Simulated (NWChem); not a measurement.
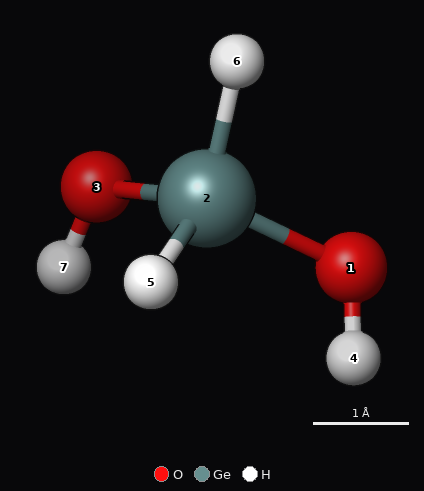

*The input geometry (ball-and-stick view, seen at a tilt; atoms are numbered from 1 in the order of the input). Sticks mark near contacts.*

Bond lengths as drawn: Ge–H 1.52 to 1.54 Å, Ge–O 1.77 to 1.78 Å and H–O 0.96 Å.

## Energy and gradient calculation, with input and output: GeH4O2

The run: energy and gradient calculation of GeH4O2, SMILES [OH][GeH2][OH]. Method and program: M06-2X/cc-pVDZ, RKS (NWChem 7.3.0).

The geometry comes from this level: PBE0-D4/def2-TZVP.

**Input**
```
start m1
title "GeH4O2"
memory total 2200 mb

geometry units au noautosym nocenter noautoz
O   -2.81814857  -0.78612607  -0.32862337
Ge   0.04440856   0.71242675   0.57693339
O    2.54621698  -1.50970220   0.75702429
H   -3.08951324  -0.79122833  -2.12046168
H    0.68672647   2.75994501  -1.39669658
H   -0.32597776   1.63102262   3.28302120
H    3.07193879  -2.14521710  -0.85755772
end

basis spherical bse
* library cc-pVDZ
end

dft
xc m06-2x
grid xfine
convergence energy 1e-08
maxiter 100
mulliken
print low
end

task dft gradient
```

Launched with:
```bash
nwchem m1.nw > m1.out
```

**Output**
```
Northwest Computational Chemistry Package (NWChem) 7.3.0
             --------------------------------------------------------

           Job information
           ---------------

    nwchem branch   = 7.3.0
    use scalapack   = T
    input           = m1.nw
    prefix          = m1.
    data base       = ./m1.db
    status          = startup
    nproc           =        1

           Memory information
           ------------------

    heap     =     72089600 doubles =      550.0 Mbytes
    stack    =     72089597 doubles =      550.0 Mbytes
    global   =    144179200 doubles =     1100.0 Mbytes (distinct from heap & stack)
    total    =    288358397 doubles =     2200.0 Mbytes
    verify   = yes
    hardfail = no

           Directory information
           ---------------------

  0 permanent = .
  0 scratch   = .

                                NWChem Input Module
                                -------------------

                                      GeH4O2
                                      ------

                             Geometry "geometry" -> ""
                             -------------------------

 Output coordinates in a.u. (scale by  1.000000000 to convert to a.u.)

  No.       Tag          Charge          X              Y              Z
 ---- ---------------- ---------- -------------- -------------- --------------
    1 O                    8.0000    -2.81814857    -0.78612607    -0.32862337
    2 Ge                  32.0000     0.04440856     0.71242675     0.57693339
    3 O                    8.0000     2.54621698    -1.50970220     0.75702429
    4 H                    1.0000    -3.08951324    -0.79122833    -2.12046168
    5 H                    1.0000     0.68672647     2.75994501    -1.39669658
    6 H                    1.0000    -0.32597776     1.63102262     3.28302120
    7 H                    1.0000     3.07193879    -2.14521710    -0.85755772

      Atomic Mass
      -----------

      O                 15.994910
      Ge                73.921900
      H                  1.007825

 Effective nuclear repulsion energy (a.u.)     219.6794995985

            Nuclear Dipole moment (a.u.)
            ----------------------------
        X                 Y               Z
 ---------------- ---------------- ----------------
    -0.4112045400     5.8855520400    20.7973810600

            XYZ format geometry
            -------------------
     7
 geometry
 O                    -1.49130011    -0.41600003    -0.17390001
 Ge                    0.02350000     0.37700003     0.30530002
 O                     1.34740010    -0.79890006     0.40060003
 H                    -1.63490012    -0.41870003    -1.12210008
 H                     0.36340002     1.46050011    -0.73910005
 H                    -0.17250001     0.86310006     1.73730013
 H                     1.62560012    -1.13520008    -0.45380004

 ==============================================================================
                                internuclear distances
 ------------------------------------------------------------------------------
       center one      |      center two      | atomic units |       a.u.
 ------------------------------------------------------------------------------
    2 Ge               |   1 O                |     3.35558  |     3.35558
    3 O                |   2 Ge               |     3.35102  |     3.35102
    4 H                |   1 O                |     1.81228  |     1.81228
    5 H                |   2 Ge               |     2.91550  |     2.91550
    6 H                |   2 Ge               |     2.88165  |     2.88165
    7 H                |   3 O                |     1.81305  |     1.81305
 ------------------------------------------------------------------------------
                         number of included internuclear distances:          6
 ==============================================================================

 ==============================================================================
                                 internuclear angles
 ------------------------------------------------------------------------------
        center 1       |       center 2       |       center 3       |  degrees
 ------------------------------------------------------------------------------
    2 Ge               |   1 O                |   4 H                |   113.32
    1 O                |   2 Ge               |   3 O                |   110.81
    1 O                |   2 Ge               |   5 H                |   108.60
    1 O                |   2 Ge               |   6 H                |   106.63
    3 O                |   2 Ge               |   5 H                |   109.73
    3 O                |   2 Ge               |   6 H                |   104.88
    5 H                |   2 Ge               |   6 H                |   116.11
    2 Ge               |   3 O                |   7 H                |   113.64
 ------------------------------------------------------------------------------
                            number of included internuclear angles:          8
 ==============================================================================

 Summary of "ao basis" -> "" (spherical)
 ------------------------------------------------------------------------------
       Tag                 Description            Shells   Functions and Types
 ---------------- ------------------------------  ------  ---------------------
 *                          cc-pVDZ                   on all atoms

                                 NWChem DFT Module
                                 -----------------

                                      GeH4O2

                      Basis "ao basis" -> "ao basis" (spherical)
                      -----
  [basis functions not shown]

 Summary of "ao basis" -> "ao basis" (spherical)
 ------------------------------------------------------------------------------
       Tag                 Description            Shells   Functions and Types
 ---------------- ------------------------------  ------  ---------------------
 O                          cc-pVDZ                  6       14   3s2p1d
 Ge                         cc-pVDZ                 11       27   5s4p2d
 H                          cc-pVDZ                  3        5   2s1p

  Caching 1-el integrals
   Time after variat. SCF:      2.4

     ---------------------------------------------
      Total Density - Mulliken Population Analysis
     ---------------------------------------------

    Atom       Charge   Shell Charges
 -----------   ------   -------------------------------------------------------
    1 O    8     8.82   2.00  0.87  0.89  3.07  1.98  0.00
    2 Ge  32    30.83   2.00  2.00  2.01  0.77  0.36  6.00  6.00  0.99  0.52  9.96  0.23
    3 O    8     8.81   2.00  0.87  0.89  3.07  1.98  0.00
    4 H    1     0.68   0.54  0.08  0.07
    5 H    1     1.09   0.67  0.41  0.01
    6 H    1     1.08   0.67  0.39  0.01
    7 H    1     0.69   0.54  0.08  0.07
   Time prior to 1st pass:      2.4

           Memory utilization after 1st SCF pass:
           Heap Space remaining (MW):       33.65            33650624
          Stack Space remaining (MW):       72.09            72089012

   convergence    iter        energy       DeltaE   RMS-Dens  Diis-err    time
 ---------------- ----- ----------------- --------- --------- ---------  ------
 d= 0,ls=0.0,diis     1  -2229.7241085238 -2.45D+03  1.35D-02  8.19D-01     7.6
 d= 0,ls=0.0,diis     2  -2229.7143793844  9.73D-03  6.79D-03  1.05D+00    12.6
 d= 0,ls=0.0,diis     3  -2229.8125552432 -9.82D-02  5.20D-04  6.30D-03    17.9
 d= 0,ls=0.0,diis     4  -2229.8131492864 -5.94D-04  1.20D-04  1.15D-04    23.1
 d= 0,ls=0.0,diis     5  -2229.8131654571 -1.62D-05  2.45D-05  2.00D-06    28.4
 d= 0,ls=0.0,diis     6  -2229.8131659210 -4.64D-07  5.25D-06  1.84D-07    33.6
 d= 0,ls=0.0,diis     7  -2229.8131659419 -2.09D-08  1.90D-06  5.54D-08    38.8
 d= 0,ls=0.0,diis     8  -2229.8131659476 -5.64D-09  7.29D-07  4.41D-09    44.1

         Total DFT energy =    -2229.813165947567
      One electron energy =    -3541.915372340655
           Coulomb energy =     1190.228023037710
    Exchange-Corr. energy =      -97.805316243127
 Nuclear repulsion energy =      219.679499598505

 Numeric. integr. density =       52.000000062073

     Total iterative time =     41.6s

     ---------------------------------------------
      Total Density - Mulliken Population Analysis
     ---------------------------------------------

    Atom       Charge   Shell Charges
 -----------   ------   -------------------------------------------------------
    1 O    8     8.47   2.00  0.83  0.90  2.84  1.88  0.01
    2 Ge  32    31.21   2.00  2.00  2.02  0.78  0.26  6.00  6.00  1.27  0.55  9.95  0.37
    3 O    8     8.46   2.00  0.83  0.90  2.84  1.88  0.01
    4 H    1     0.82   0.67  0.07  0.08
    5 H    1     1.13   0.72  0.40  0.01
    6 H    1     1.09   0.72  0.35  0.01
    7 H    1     0.82   0.67  0.07  0.08

     -------------------------------------------
      Total Density - Lowdin Population Analysis
     -------------------------------------------

    Atom       Charge   Shell Charges
 -----------   ------   -------------------------------------------------------
    1 O    8     8.20   1.91  0.81  0.71  2.68  2.07  0.01
    2 Ge  32    31.52   2.00  1.99  1.81  0.68  0.43  6.00  5.89  1.28  0.82  9.82  0.80
    3 O    8     8.20   1.91  0.81  0.71  2.68  2.07  0.01
    4 H    1     0.96   0.56  0.18  0.22
    5 H    1     1.10   0.62  0.45  0.03
    6 H    1     1.08   0.62  0.43  0.03
    7 H    1     0.96   0.56  0.18  0.22

                         DFT ENERGY GRADIENTS

    atom               coordinates                        gradient
                 x          y          z           x          y          z
   1 O      -2.818149  -0.786126  -0.328623    0.005534   0.002661  -0.002996
   2 Ge      0.044409   0.712427   0.576933   -0.000228  -0.006000  -0.002217
   3 O       2.546217  -1.509702   0.757024   -0.004520   0.002837  -0.004830
   4 H      -3.089513  -0.791228  -2.120462    0.001956   0.000709   0.006059
   5 H       0.686726   2.759945  -1.396697   -0.000428  -0.001907   0.001140
   6 H      -0.325978   1.631023   3.283021    0.000212  -0.001226  -0.002087
   7 H       3.071939  -2.145217  -0.857558   -0.002525   0.002925   0.004932

 Task  times  cpu:       60.3s     wall:       60.3s
 Total times  cpu:       60.3s     wall:       60.3s
```

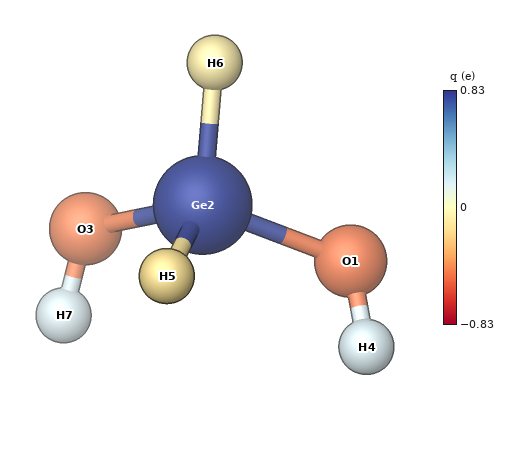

*Mulliken charges, as the colour of each atom (ball-and-stick view, seen at a tilt; atoms are numbered from 1 in the order of the input; Mulliken charges depend strongly on the basis).*

By element: O −0.47 to −0.46, Ge +0.79 and H −0.13 to +0.18 e.

**Summary**

- outcome: converged
- total energy: −2229.813166 hartree
- largest force: 0.370 eV/Å
- hardware: 1 thread of Intel Xeon (Granite Rapids), 32 GiB of memory available, shared host
- wall time: 61 s
- peak memory: 0.13 GiB
